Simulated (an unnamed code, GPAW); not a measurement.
# The basis that the transmission of O2 in line between two Os chains needs, part 3 of 3

How well does O2 in line between two Os chains conduct at low bias, and how far do basis and functional move the answer?

GPAW 26.7.0 and the unnamed code; unnamed-code plane waves; Landauer transmission by layers, zero bias (the session's first sound run).

So far, transmission at the Fermi level (one spin): step 2 (plane-wave reference (PBE)) 1.69; step 3 (GPAW, dzp, PBE, GPAW) 1.76; step 4 (single-zeta polarised basis, PBE, GPAW) 1.77; step 5 (GPAW, sz: basis = "sz(dzp)", PBE, GPAW) 1.68; step 6 (LDA in the dzp basis: xc = "LDA") 1.81.

### Step 9. SCF mesh 1×1×6

The SCF mesh sets the Fermi level of the repeated cell.

This step: GPAW LCAO, PAW setups; Landauer transmission from Green's functions with principal layers (ASE), zero bias (GPAW 26.7.0).

The input, run.py:

```python
import json
import numpy as np
from ase import Atoms
from ase.transport.calculators import TransportCalculator
from gpaw import GPAW, FermiDirac
from gpaw.lcao.tools import get_lcao_hamiltonian
from scipy.linalg import eigh

# The junction with lead layers at both ends, along the third cell vector
device = Atoms(
    ['Os', 'Os', 'Os', 'Os', 'Os', 'Os', 'Os', 'O', 'O', 'Os', 'Os', 'Os', 'Os', 'Os', 'Os', 'Os'],
    positions=[
        [4.50000, 4.50000, 1.14000],
        [4.50000, 4.50000, 3.42000],
        [4.50000, 4.50000, 5.70000],
        [4.50000, 4.50000, 7.98000],
        [4.50000, 4.50000, 10.26000],
        [4.50000, 4.50000, 12.54000],
        [4.50000, 4.50000, 14.82000],
        [4.50000, 4.50000, 16.45840],
        [4.50000, 4.50000, 17.75840],
        [4.50000, 4.50000, 19.39680],
        [4.50000, 4.50000, 21.67680],
        [4.50000, 4.50000, 23.95680],
        [4.50000, 4.50000, 26.23680],
        [4.50000, 4.50000, 28.51680],
        [4.50000, 4.50000, 30.79680],
        [4.50000, 4.50000, 33.07680]],
    cell=[[9.0, 0.0, 0.0], [0.0, 9.0, 0.0], [0.0, 0.0, 34.2168]],
    pbc=True)

# One principal layer of the lead: the first 5 atoms of the device
lead = Atoms(
    ['Os', 'Os', 'Os', 'Os', 'Os'],
    positions=[
        [4.50000, 4.50000, 1.14000],
        [4.50000, 4.50000, 3.42000],
        [4.50000, 4.50000, 5.70000],
        [4.50000, 4.50000, 7.98000],
        [4.50000, 4.50000, 10.26000]],
    cell=[[9.0, 0.0, 0.0], [0.0, 9.0, 0.0], [0.0, 0.0, 11.4]],
    pbc=True)

settings = dict(mode='lcao', basis='dzp', xc='PBE', h=0.18,
                occupations=FermiDirac(0.1), maxiter=250,
                mixer=dict(beta=0.1, nmaxold=8, weight=100.0),
                convergence=dict(density=0.0001))
energies = np.arange(-2, 2 + 1e-9, 0.05)
eta = 0.0001
n1, n2 = 1, 1
# k and -k transmit alike, so half of the mesh across the current serves
mesh = [(i, j) for i in range(n1) for j in range(n2) if (i, j) <= (-i % n1, -j % n2)]
weights = np.array([1 if (i, j) == (-i % n1, -j % n2) else 2 for i, j in mesh]) / (n1 * n2)

# [... helper functions left out ...]
fermi_lead = ground_state(lead, (1, 1, 10), 'lead.txt')
fermi_device = ground_state(device, (1, 1, 6), 'device.txt')
# [... loop over the mesh left out, but for ...]
        # Shift the lead onto the potential of the device's first layer
        shift = ((H[:, 0, 0] - H0[:, 0, 0]) / S0[0, 0]).real.mean()
# [...]
kT = 8.617333e-5 * 500
bias = [0.1, 0.2, 0.5, 1.0, 1.5, 2.0]
# [... integrals and printing left out ...]
```

On the command line:

```bash
$ OMP_NUM_THREADS=1 OPENBLAS_NUM_THREADS=2 python run.py
```

The program printed:

```text
basis functions: device 404, principal layer 135
Fermi level: lead -3.4537 eV, device -3.4647 eV; lead shifted by 0.0102 eV
largest coupling past the next layer 1.09e-06 eV, largest misfit of the first layer 0.134 eV
  E-E_F (eV)   T (one spin)  [channel counts left out]
    -2.000    1.2779e+00
    -1.950    1.2931e+00
    -1.900    1.3114e+00
    -1.850    1.3324e+00
    -1.800    1.3553e+00
    -1.750    1.3791e+00
    -1.700    1.4034e+00
    -1.650    1.4273e+00
    -1.600    1.4503e+00
    -1.550    1.4718e+00
    -1.500    1.4914e+00
    -1.450    1.5088e+00
    -1.400    1.5238e+00
    -1.350    1.5363e+00
    -1.300    1.5464e+00
    -1.250    1.5543e+00
[...]
1.650    1.3634e+00
     1.700    1.3478e+00
     1.750    1.3286e+00
     1.800    1.3055e+00
     1.850    1.2783e+00
     1.900    1.2470e+00
     1.950    1.2113e+00
     2.000    1.1708e+00
conductance at 500 K: 1.7607 G0 a cell; thermopower 0.2815 uV/K
current from the zero-bias T(E) at 0.1 V: 13.64 uA
current from the zero-bias T(E) at 0.2 V: 27.265 uA
current from the zero-bias T(E) at 0.5 V: 67.913 uA
current from the zero-bias T(E) at 1.0 V: 134.11 uA
current from the zero-bias T(E) at 1.5 V: 197.57 uA
current from the zero-bias T(E) at 2.0 V: 258.38 uA
```

This step gave:

```
conductance                                    : 1.761 G₀
largest coupling past the next principal layer : 1.09e-6 eV
largest misfit of the first principal layer    : 0.1344 eV
shift that aligns the lead                     : 0.01020 eV
transmission at the Fermi level (one spin)     : 1.763
```

One spin. Transmission, zone mean against energy, zero at the Fermi level:

```tsv
energy (eV)	transmission, zone mean
-2.000	1.28
-1.800	1.36
-1.600	1.45
-1.400	1.52
-1.200	1.56
-1.000	1.58
-0.800	1.61
-0.600	1.66
-0.400	1.72
-0.200	1.76
-0.050	1.76
0.000	1.76
0.200	1.74
0.400	1.69
0.600	1.63
0.800	1.56
1.000	1.50
1.200	1.43
1.400	1.39
1.600	1.38
1.800	1.31
2.000	1.17
```

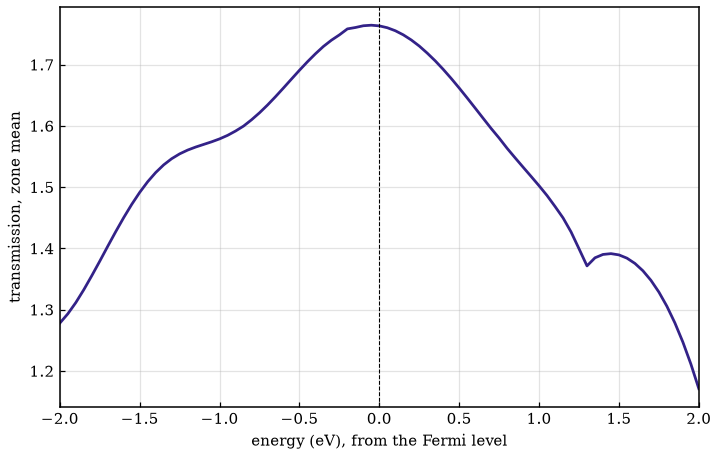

Transmission, zone mean against energy.

Not self-consistent under bias; the bias window is split evenly. The current through one cell, from the zero-bias transmission by bias:

```tsv
bias (V)	current through one cell, from the zero-bias transmission (μA)
0.100	13.6
0.200	27.3
0.500	67.9
1.000	134
1.500	198
2.000	258
```

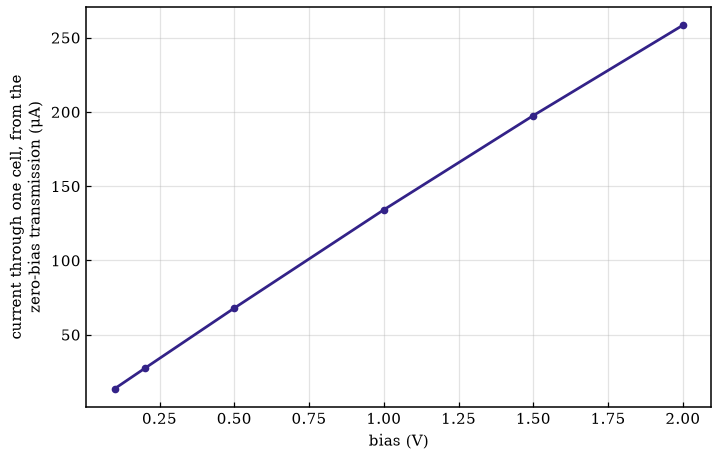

Current through one cell, from the zero-bias transmission, plotted against bias.

The transmission of the three most open eigenchannels by energy, zero at the Fermi level:

```tsv
energy (eV)	channel 1	channel 2	channel 3
-2.000	0.566	0.356	0.356
-1.800	0.582	0.386	0.386
-1.600	0.630	0.409	0.409
-1.400	0.668	0.427	0.427
-1.200	0.671	0.443	0.443
-1.000	0.650	0.462	0.462
-0.800	0.630	0.488	0.488
-0.600	0.623	0.517	0.517
-0.400	0.622	0.545	0.545
-0.200	0.624	0.564	0.564
0.000	0.617	0.570	0.570
0.200	0.610	0.563	0.563
0.400	0.597	0.546	0.546
0.600	0.575	0.525	0.525
0.800	0.547	0.507	0.507
1.000	0.516	0.492	0.492
1.200	0.480	0.480	0.466
1.400	0.464	0.464	0.462
1.600	0.505	0.435	0.435
1.800	0.536	0.385	0.385
2.000	0.561	0.305	0.305
```

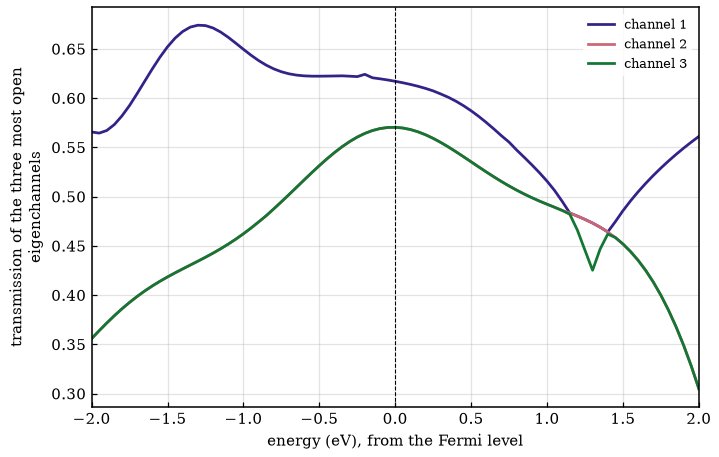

Transmission of the three most open eigenchannels, plotted against energy.

The conductance equals that of the dzp run to 0.2 %.

### Step 10. Another change of settings

A last run, with other settings again.

run.py, as its differences from that of step 9:

```diff
@@ -44,3 +44,3 @@
 settings = dict(mode='lcao', basis='dzp', xc='PBE', h=0.18,
-                occupations=FermiDirac(0.1), maxiter=250,
+                occupations=FermiDirac(2.0), maxiter=75,
                 mixer=dict(beta=0.1, nmaxold=8, weight=100.0),
@@ -56,3 +56,3 @@
 fermi_lead = ground_state(lead, (1, 1, 10), 'lead.txt')
-fermi_device = ground_state(device, (1, 1, 6), 'device.txt')
+fermi_device = ground_state(device, (1, 1, 3), 'device.txt')
 # [... loop over the mesh left out, but for ...]
```

The program printed:

```text
gpaw.KohnShamConvergenceError
```

The run stopped without converging, so none of its numbers is a property of the system.

The fault put into the input: a smearing of electronvolts, under a cap of 75 iterations, which ended the run (width = 2.0).

### Step 11. What came out

- conductance: 1.76 G₀
- transmission at the Fermi level, mean of the spins: 1.76
- thermopower: about 0 (under 1.5 μV/K)

What this shows: In the dzp basis the junction conducts 1.76 G₀ at 500 K, with T = 1.76 a spin at the Fermi level; the sz basis reaches that conductance within 10 %. Plane waves (PBE) give T = 1.69 there. At the Fermi level the three most open eigenchannels pass 0.62, 0.57 and 0.57. Measured against the first run (pw-pbe), the nearest curve is that of dzp (r.m.s. 0.073) and the farthest that of szp (0.11). Wall time: 1207 s (pw-pbe), on a shared host. The geometry was built from estimated bond lengths and not relaxed, so the numbers describe this model structure. The run had no spin polarisation, so a magnetic state, which chains and small molecules with open shells often have, wasn't tested. Spin-orbit coupling is left out, which matters for the heavy atoms here. An evenly spaced straight chain is an idealisation: free chains tend to dimerise, zigzag or, where a band edge lies near the Fermi level, turn magnetic. The currents use the zero-bias T(E) throughout, which holds only while the bias is small against the distance to the nearest feature.

[Logs are printed without paths, hosts, clocks, repeated set-up lines and the standing remarks that a program may print on its own settings, such as how far it seeks lower states.]

[Hosts, paths, dates, database ids (printed as entryN), source tags and the programs' standing remarks are cut or masked in the printed files.]
